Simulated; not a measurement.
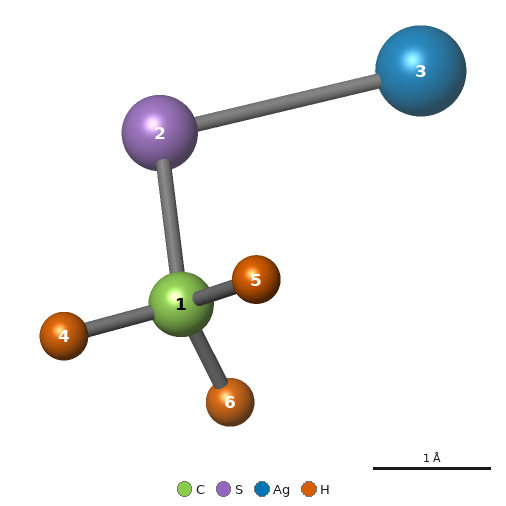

Simulated data, not a measurement (program: the program).

The species is neutral and a spin singlet. Geometry: moved along internal coordinates away from the minimum.

List the bonds and their lengths.

```
  bond  length (Å)
 C1–S2       1.816
 C1–H4       1.092
 C1–H5       1.172
 C1–H6       1.090
S2–Ag3       2.404
```

Timing: the PBE-D4/def2-TZVPP run behind this (6 atoms in its input) took 1.4 s on 4 threads (processor not recorded). The program was a development build.
